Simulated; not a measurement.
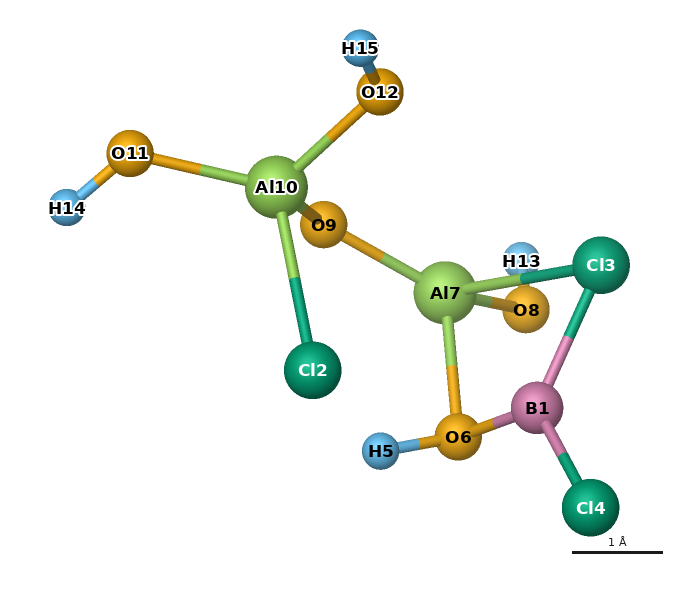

Orthographic view with a scale bar. Computed geometry: PBE0-D4/def2-TZVP saddle-point search.

Reconstruct the coordinates (Å) as seen: x to the right, y up, z towards the viewer, origin at the mean of the atomic positions.

```xyz
15
Al2BCl3H4O5
B    1.61  -1.42   0.54
Cl  -0.91  -1.00   1.65
Cl   2.32   0.18   0.28
Cl   2.21  -2.54   1.68
H   -0.15  -1.91  -0.03
O    0.72  -1.75  -0.51
Al   0.57  -0.13  -1.51
O    1.48  -0.32  -2.90
O   -0.79   0.63  -1.01
Al  -1.32   1.05   0.60
O   -2.96   1.43   0.87
O   -0.16   2.12   1.28
H    1.43   0.23  -3.68
H   -3.67   0.82   0.67
H   -0.38   2.61   2.07
```

Cost: the run behind this (15 atoms in its input) needed 81 s of wall time on one NVIDIA H100 GPU, with 4 threads of AMD EPYC 7R13. The host and GPU were shared, so the time is rough. The program was a development build.
